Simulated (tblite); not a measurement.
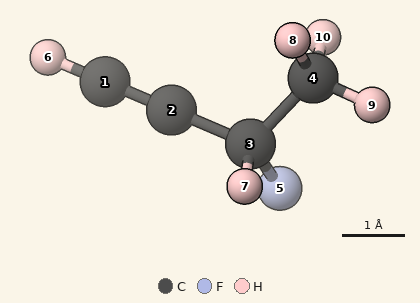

Figure 1. The structure as given in the input (ball-and-stick view, seen at a tilt; atoms are numbered from 1 in the order of the input). Bond lengths as drawn: C–C 1.21 to 1.51 Å, C–F 1.36 Å and C–H 1.05 to 1.11 Å.

**Run report: C$_{4}$H$_{5}$F, geometry relaxation**

- system: C$_{4}$H$_{5}$F, SMILES C#C[C@H](C)F
- method: GFN2-xTB geometry optimisation, gas phase (tblite 0.8.0)

The input
```
{"job": {"xc": "GFN2-xTB", "basis": "xTB", "kind": "relax"}, "charge": 0, "multiplicity": 1}
C      2.273900    -0.226300    -0.344300
C      1.144500     0.176100    -0.147900
C     -0.202900     0.655200     0.114600
C     -1.214800    -0.468900     0.177800
F     -0.567000     1.470200    -0.915100
H      3.250300    -0.570200    -0.535400
H     -0.246400     1.259900     1.023300
H     -0.974500    -1.160500     1.009000
H     -2.218000    -0.082900     0.340200
H     -1.236300    -1.048000    -0.744600
```

The first line tells a small driver script what to run in tblite; the rest is the geometry in Å.

Machine: 1 CPU thread, shared host.

Launch command:
```bash
OMP_NUM_THREADS=1 python <driver script> task.json out
```

The program's output
```
step      E/eV     max force
  0    -429.00846    2.098
  1    -428.94746    5.662
  2    -429.05809    0.292
  3    -429.06135    0.192
  4    -429.06534    0.225
  5    -429.06667    0.138
  6    -429.06712    0.057
  7    -429.06738    0.048
  8    -429.06761    0.055
  9    -429.06774    0.038
 10    -429.06774    0.038
 11    -429.06778    0.069
 12    -429.06784    0.042
 13    -429.06788    0.020
 14    -429.06794    0.021
 15    -429.06798    0.031
 16    -429.06804    0.029
 17    -429.06807    0.016
 18    -429.06811    0.019
 19    -429.06814    0.020
 20    -429.06818    0.025
 21    -429.06821    0.019
 22    -429.06824    0.017
 23    -429.06827    0.018
 24    -429.06832    0.027
 25    -429.06838    0.032
 26    -429.06843    0.021
 27    -429.06845    0.008
 28    -429.06846    0.006
 29    -429.06846    0.008
 30    -429.06847    0.008
 31    -429.06847    0.004
```

Trajectory as extended XYZ (Å, eV, eV/Å), 10 of the 12 frames kept, from step=0 to step=31
```
10
Properties=species:S:1:pos:R:3:forces:R:3 step=0 energy=-429.00846
C     2.2739   -0.2263   -0.3443   -1.7420   0.6300   0.2570
C     1.1445    0.1761   -0.1479    1.9480  -0.7780   0.0030
C    -0.2029    0.6552    0.1146    0.1250  -0.4530  -0.0600
C    -1.2148   -0.4689    0.1778   -0.1900  -1.0000   0.6010
F    -0.5670    1.4702   -0.9151   -0.2570   0.7650  -0.6180
H     3.2503   -0.5702   -0.5354   -0.1500   0.0500   0.0160
H    -0.2464    1.2599    1.0233    0.1430   0.1450   0.2000
H    -0.9745   -1.1605    1.0090   -0.0670   0.3850  -0.4180
H    -2.2180   -0.0829    0.3402    0.0230   0.1570   0.0390
H    -1.2363   -1.0480   -0.7446    0.1680   0.0990  -0.0210
10
Properties=species:S:1:pos:R:3:forces:R:3 step=2 energy=-429.05809
C     2.2686   -0.2241   -0.3446   -0.2600   0.0960   0.0040
C     1.1544    0.1706   -0.1421    0.1750  -0.1410   0.1870
C    -0.1987    0.6456    0.1123   -0.1130  -0.0340  -0.1010
C    -1.2187   -0.4876    0.1884   -0.1030   0.0630  -0.1820
F    -0.5718    1.4852   -0.9268   -0.0320   0.1540  -0.0380
H     3.2434   -0.5678   -0.5343   -0.0650   0.0240   0.0100
H    -0.2429    1.2624    1.0267    0.1430  -0.0550  -0.1020
H    -0.9755   -1.1537    1.0017    0.0750  -0.1470   0.1760
H    -2.2172   -0.0798    0.3412    0.0730   0.0550   0.0540
H    -1.2327   -1.0462   -0.7450    0.1070  -0.0170  -0.0100
10
Properties=species:S:1:pos:R:3:forces:R:3 step=5 energy=-429.06667
C     2.2616   -0.2215   -0.3472    0.0280  -0.0160  -0.0280
C     1.1513    0.1643   -0.1249   -0.1360  -0.0040   0.0210
C    -0.2045    0.6439    0.1043    0.0090   0.0260   0.0080
C    -1.2216   -0.4902    0.1845    0.0500  -0.0210   0.0460
F    -0.5733    1.4973   -0.9296    0.0340  -0.0180   0.0330
H     3.2364   -0.5651   -0.5328   -0.0320   0.0140   0.0190
H    -0.2314    1.2580    1.0182    0.0260   0.0000  -0.0250
H    -0.9717   -1.1587    1.0073   -0.0010   0.0580  -0.0790
H    -2.2138   -0.0745    0.3455    0.0020  -0.0070   0.0090
H    -1.2242   -1.0489   -0.7479    0.0220  -0.0340  -0.0050
10
Properties=species:S:1:pos:R:3:forces:R:3 step=11 energy=-429.06778
C     2.2560   -0.2208   -0.3497    0.0590  -0.0300  -0.0180
C     1.1449    0.1589   -0.1228   -0.0630   0.0150   0.0030
C    -0.2058    0.6451    0.1049    0.0010   0.0070   0.0010
C    -1.2201   -0.4895    0.1833   -0.0040  -0.0040   0.0070
F    -0.5697    1.4989   -0.9281    0.0080   0.0140  -0.0070
H     3.2313   -0.5633   -0.5301   -0.0070  -0.0020   0.0040
H    -0.2270    1.2596    1.0172   -0.0030   0.0100   0.0140
H    -0.9686   -1.1558    1.0035    0.0180   0.0000   0.0080
H    -2.2125   -0.0761    0.3466   -0.0180  -0.0130  -0.0090
H    -1.2196   -1.0524   -0.7473    0.0090   0.0020  -0.0030
10
Properties=species:S:1:pos:R:3:forces:R:3 step=14 energy=-429.06794
C     2.2556   -0.2220   -0.3504   -0.0060  -0.0050  -0.0020
C     1.1440    0.1585   -0.1237   -0.0040   0.0020   0.0020
C    -0.2063    0.6463    0.1052    0.0000  -0.0030   0.0000
C    -1.2205   -0.4898    0.1840    0.0020   0.0160  -0.0140
F    -0.5687    1.5005   -0.9286    0.0030   0.0010   0.0120
H     3.2315   -0.5640   -0.5297   -0.0140  -0.0020   0.0030
H    -0.2273    1.2607    1.0184    0.0000   0.0000  -0.0090
H    -0.9664   -1.1555    1.0042    0.0060   0.0080  -0.0010
H    -2.2145   -0.0780    0.3455    0.0050  -0.0190  -0.0010
H    -1.2184   -1.0520   -0.7474    0.0090   0.0040   0.0110
10
Properties=species:S:1:pos:R:3:forces:R:3 step=16 energy=-429.06804
C     2.2541   -0.2234   -0.3512    0.0030  -0.0050   0.0000
C     1.1429    0.1581   -0.1245   -0.0030   0.0060   0.0120
C    -0.2069    0.6475    0.1055    0.0030  -0.0090  -0.0020
C    -1.2202   -0.4892    0.1844   -0.0020   0.0130  -0.0260
F    -0.5674    1.5022   -0.9279   -0.0090   0.0070   0.0030
H     3.2305   -0.5650   -0.5292   -0.0220  -0.0020   0.0000
H    -0.2277    1.2616    1.0186    0.0030   0.0010  -0.0040
H    -0.9639   -1.1540    1.0043    0.0020   0.0020   0.0060
H    -2.2162   -0.0816    0.3444    0.0140  -0.0080   0.0060
H    -1.2164   -1.0514   -0.7469    0.0110  -0.0030   0.0040
10
Properties=species:S:1:pos:R:3:forces:R:3 step=19 energy=-429.06814
C     2.2520   -0.2250   -0.3517   -0.0070   0.0010   0.0040
C     1.1419    0.1584   -0.1238    0.0020   0.0060   0.0050
C    -0.2073    0.6484    0.1054   -0.0050   0.0130  -0.0020
C    -1.2194   -0.4883    0.1833    0.0070  -0.0160   0.0090
F    -0.5673    1.5045   -0.9269   -0.0080   0.0050  -0.0050
H     3.2279   -0.5666   -0.5288    0.0030  -0.0120  -0.0050
H    -0.2276    1.2625    1.0183    0.0000   0.0020   0.0060
H    -0.9615   -1.1519    1.0043    0.0000   0.0000  -0.0010
H    -2.2166   -0.0855    0.3440    0.0010   0.0110   0.0010
H    -1.2131   -1.0517   -0.7466    0.0070  -0.0110  -0.0140
10
Properties=species:S:1:pos:R:3:forces:R:3 step=25 energy=-429.06838
C     2.2463   -0.2292   -0.3509    0.0150  -0.0040  -0.0040
C     1.1401    0.1653   -0.1228    0.0050   0.0060  -0.0030
C    -0.2096    0.6546    0.1061    0.0150  -0.0210   0.0040
C    -1.2147   -0.4897    0.1823   -0.0040   0.0240  -0.0210
F    -0.5718    1.5108   -0.9252   -0.0090  -0.0040   0.0060
H     3.2198   -0.5784   -0.5302   -0.0200   0.0020   0.0040
H    -0.2313    1.2662    1.0209   -0.0090   0.0010  -0.0050
H    -0.9541   -1.1495    1.0049   -0.0020  -0.0060   0.0070
H    -2.2143   -0.0904    0.3402    0.0090  -0.0120  -0.0060
H    -1.2015   -1.0550   -0.7476    0.0010   0.0130   0.0190
10
Properties=species:S:1:pos:R:3:forces:R:3 step=28 energy=-429.06846
C     2.2449   -0.2305   -0.3507    0.0010   0.0010  -0.0040
C     1.1403    0.1686   -0.1231    0.0030   0.0000   0.0030
C    -0.2094    0.6560    0.1067    0.0000   0.0020   0.0000
C    -1.2127   -0.4893    0.1818    0.0010  -0.0020   0.0030
F    -0.5743    1.5121   -0.9238   -0.0040  -0.0010   0.0000
H     3.2164   -0.5831   -0.5307    0.0050  -0.0030   0.0000
H    -0.2338    1.2674    1.0214    0.0000   0.0000   0.0000
H    -0.9520   -1.1491    1.0048   -0.0050   0.0020   0.0030
H    -2.2130   -0.0923    0.3379   -0.0030  -0.0030   0.0000
H    -1.1975   -1.0552   -0.7468    0.0030   0.0040  -0.0040
10
Properties=species:S:1:pos:R:3:forces:R:3 step=31 energy=-429.06847
C     2.2451   -0.2305   -0.3513   -0.0020   0.0010  -0.0010
C     1.1408    0.1689   -0.1228   -0.0010   0.0000  -0.0010
C    -0.2093    0.6561    0.1068   -0.0020   0.0020   0.0020
C    -1.2125   -0.4892    0.1819    0.0000  -0.0030   0.0030
F    -0.5752    1.5120   -0.9236    0.0010  -0.0020   0.0000
H     3.2165   -0.5839   -0.5307    0.0020  -0.0010   0.0000
H    -0.2340    1.2676    1.0213    0.0020   0.0010   0.0010
H    -0.9525   -1.1488    1.0054   -0.0020   0.0000  -0.0010
H    -2.2132   -0.0930    0.3377   -0.0010   0.0020  -0.0010
H    -1.1967   -1.0545   -0.7471    0.0020  -0.0010  -0.0010
```

Summary

```json
{"quantity": "outcome", "value": "converged"}
{"quantity": "total energy", "value": "−429.0685 eV"}
{"quantity": "peak memory", "value": "0.51 GiB"}
```

The GFN2-xTB geometry optimisation behind this (10 atoms in its input) took 0.1 s on one thread of Arm Neoverse V1. The machine was shared with other jobs, which can slow a run.
